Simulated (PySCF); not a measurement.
**Run report: BF₄ (charge −1), geometry relaxation**

BF₄, charge −1, SMILES F[B-](F)(F)F, computed with PBE0-D3(BJ)/def2-SVP geometry optimisation, gas phase (PySCF 2.14.0).

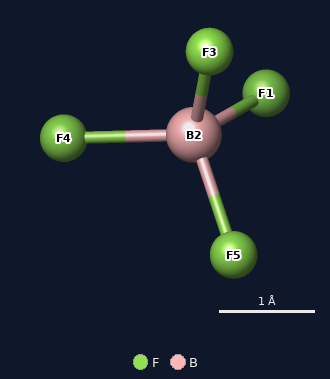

*The starting structure (ball-and-stick view, seen at a tilt; atoms are numbered from 1 in the order of the input).*

Bond lengths as drawn: B–F 1.36 to 1.41 Å.

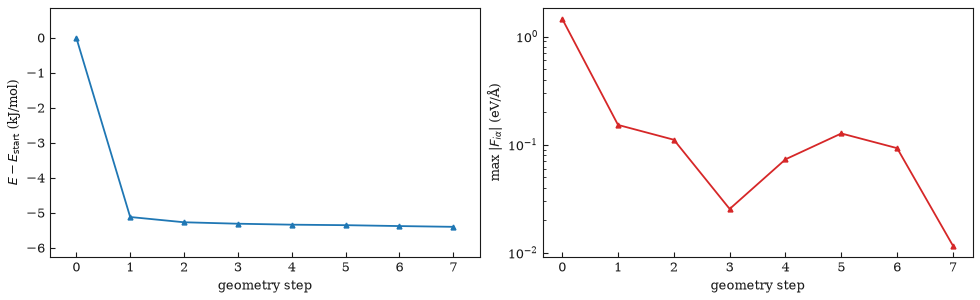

*Progress of the relaxation, step by step (steps are counted from 0).*

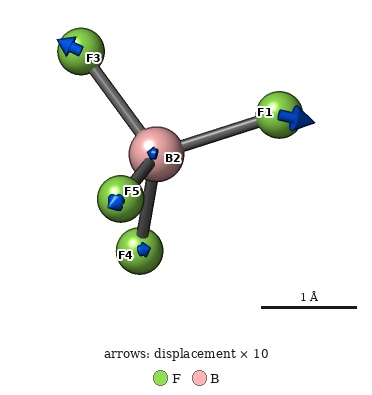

*The starting structure with the displacements as blue arrows, magnified 10 times (ball-and-stick view, seen at an oblique angle). The two geometries are laid on each other by the best rigid fit.*

After 7 geometry steps the energy has fallen by 5.40 kJ/mol. Largest force component: 1.5 eV/Å at the start, 0.012 eV/Å at the end. The atom that moves furthest after the best rigid fit is F1 (0.041 Å). By element the largest moves are F 0.041 Å, B 0.011 Å. Among the contacts that change: F1–B2 1.360 → 1.403 Å, B2–F5 1.384 → 1.403 Å, B2–F3 1.386 → 1.403 Å, B2–F4 1.413 → 1.404 Å. (Atoms are counted from 1 in the order of the input.)

These pictures come from the run below.

The input
```
{"job": {"xc": "PBE0", "basis": "def2-SVP", "d3": "d3bj", "grid": 2, "kind": "geom", "shake": 0.01}, "charge": -1, "multiplicity": 1}
F     -1.257970     0.229478    -0.478107
B     -0.005623    -0.004493    -0.002116
F      0.721023    -0.657800    -0.984738
F      0.653860     1.202685     0.321309
F     -0.086342    -0.806695     1.122948
```

The first line tells a small driver script what to run in PySCF; the rest is the geometry in Å.

Launch command:
```bash
OMP_NUM_THREADS=1 python <driver script> task.json out
```

The program's output
```
step   0  E = -423.78310101  max force = 0.028329
step   1  E = -423.78505074  max force = 0.002957
step   2  E = -423.78510797  max force = 0.002156
step   3  E = -423.78512371  max force = 0.000494
step   4  E = -423.78513419  max force = 0.001422
step   5  E = -423.78513960  max force = 0.002465
step   6  E = -423.78514931  max force = 0.001802
step   7  E = -423.78515758  max force = 0.000226
optimisation converged
```

Trajectory as extended XYZ (Å, eV, eV/Å), 8 frames, from step=0 to step=7
```
5
Properties=species:S:1:pos:R:3:forces:R:3 step=0 energy=-11531.72555
F    -1.2580    0.2295   -0.4781   -1.4567   0.5536  -0.4371
B    -0.0056   -0.0045   -0.0021    0.9811   0.2074   0.2019
F     0.7210   -0.6578   -0.9847    0.5677  -0.3925  -0.5412
F     0.6539    1.2027    0.3213   -0.1538   0.0047   0.0349
F    -0.0863   -0.8067    1.1229    0.0617  -0.3731   0.7414
5
Properties=species:S:1:pos:R:3:forces:R:3 step=1 energy=-11531.77860
F    -1.3117    0.2486   -0.4761    0.1262  -0.0939   0.0430
B    -0.0073   -0.0143   -0.0138   -0.1521  -0.1169  -0.0078
F     0.7201   -0.6840   -1.0144   -0.0925   0.0620   0.0988
F     0.6196    1.1958    0.2972    0.1114   0.0960   0.0085
F    -0.0687   -0.8176    1.1404    0.0069   0.0528  -0.1425
5
Properties=species:S:1:pos:R:3:forces:R:3 step=2 energy=-11531.78016
F    -1.3138    0.2419   -0.4685    0.0545   0.0121   0.0404
B    -0.0085   -0.0117   -0.0125   -0.0784  -0.1109  -0.0261
F     0.7097   -0.6823   -1.0147    0.0014   0.0247  -0.0059
F     0.6277    1.1987    0.2929    0.0118   0.0289   0.0033
F    -0.0630   -0.8179    1.1362    0.0106   0.0451  -0.0118
5
Properties=species:S:1:pos:R:3:forces:R:3 step=3 energy=-11531.78059
F    -1.3162    0.2414   -0.4577    0.0019   0.0139   0.0158
B    -0.0094   -0.0135   -0.0130   -0.0223  -0.0254  -0.0085
F     0.7024   -0.6815   -1.0202    0.0050  -0.0066  -0.0173
F     0.6303    1.1981    0.2874    0.0033   0.0165  -0.0007
F    -0.0551   -0.8159    1.1369    0.0121   0.0016   0.0107
5
Properties=species:S:1:pos:R:3:forces:R:3 step=4 energy=-11531.78088
F    -1.3226    0.2429   -0.4334   -0.0488   0.0095  -0.0067
B    -0.0105   -0.0155   -0.0135    0.0537   0.0731   0.0119
F     0.6842   -0.6823   -1.0327    0.0006  -0.0253  -0.0200
F     0.6368    1.1977    0.2751   -0.0129  -0.0222  -0.0111
F    -0.0359   -0.8142    1.1379    0.0073  -0.0350   0.0259
5
Properties=species:S:1:pos:R:3:forces:R:3 step=5 energy=-11531.78102
F    -1.3315    0.2471   -0.3995   -0.0727   0.0033  -0.0189
B    -0.0112   -0.0167   -0.0138    0.1021   0.1268   0.0201
F     0.6573   -0.6844   -1.0497   -0.0034  -0.0287  -0.0150
F     0.6469    1.1964    0.2581   -0.0249  -0.0522  -0.0155
F    -0.0094   -0.8138    1.1382   -0.0011  -0.0492   0.0292
5
Properties=species:S:1:pos:R:3:forces:R:3 step=6 energy=-11531.78129
F    -1.3367    0.2517   -0.3794   -0.0501  -0.0010  -0.0157
B    -0.0108   -0.0161   -0.0138    0.0786   0.0927   0.0147
F     0.6402   -0.6862   -1.0598   -0.0056  -0.0152  -0.0048
F     0.6540    1.1945    0.2487   -0.0188  -0.0451  -0.0100
F     0.0053   -0.8153    1.1376   -0.0041  -0.0314   0.0158
5
Properties=species:S:1:pos:R:3:forces:R:3 step=7 energy=-11531.78151
F    -1.3387    0.2562   -0.3727   -0.0033  -0.0008  -0.0018
B    -0.0098   -0.0145   -0.0135    0.0116   0.0068   0.0019
F     0.6331   -0.6871   -1.0638   -0.0047   0.0033   0.0039
F     0.6587    1.1919    0.2468   -0.0004  -0.0101   0.0005
F     0.0088   -0.8180    1.1364   -0.0033   0.0009  -0.0046
```

Summary

- outcome: converged
- total energy: −423.785158 hartree
- point group: Td
- hardware: 1 CPU thread, shared host
- wall time: 13 s
- peak memory: 0.36 GiB

Hardware used: one thread of Arm Neoverse V1. The machine was shared with other jobs.
